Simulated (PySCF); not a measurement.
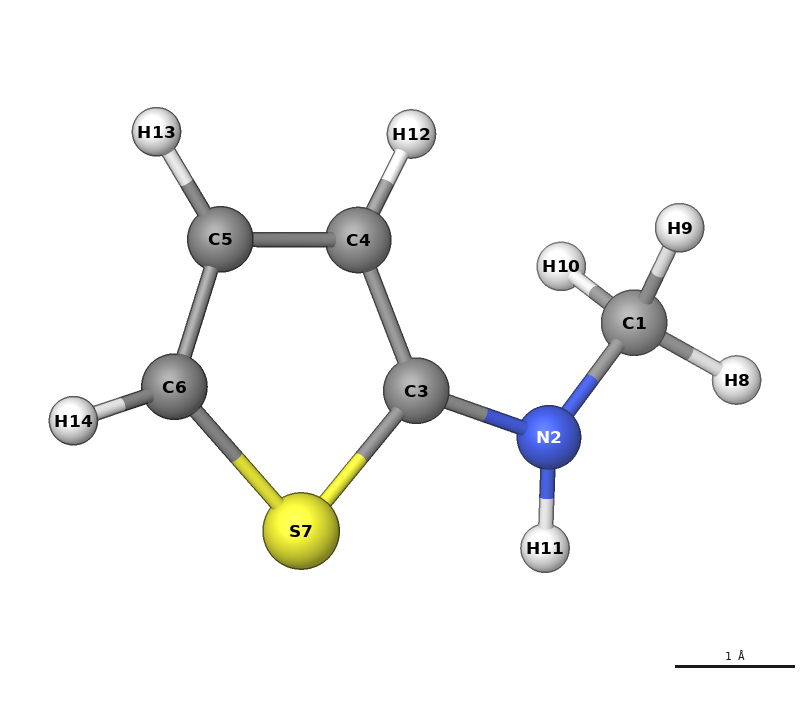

Numbered structure. Computed geometry: PBE0-D3(BJ)/def2-SVP optimisation. No frequency run is at hand to confirm it as a minimum.

Estimate the angles N2–C1–H9, N2–C1–H10, N2–C3–C4, C3–C4–C5, C3–C4–H12, C3–S7–C6, C4–C5–C6, C4–C5–H13, C5–C4–H12, C5–C6–H14, C6–C5–H13, S7–C6–H14.

```
    angle  degrees
 N2–C1–H9    110.2
N2–C1–H10    113.5
 N2–C3–C4    129.0
 C3–C4–C5    112.3
C3–C4–H12    123.6
 C3–S7–C6     91.9
 C4–C5–C6    113.6
C4–C5–H13    123.5
C5–C4–H12    124.1
C5–C6–H14    129.1
C6–C5–H13    122.9
S7–C6–H14    119.8
```

The PBE0-D3(BJ)/def2-SVP geometry optimisation behind this (14 atoms in its input) took 2 min on one thread (processor not recorded).
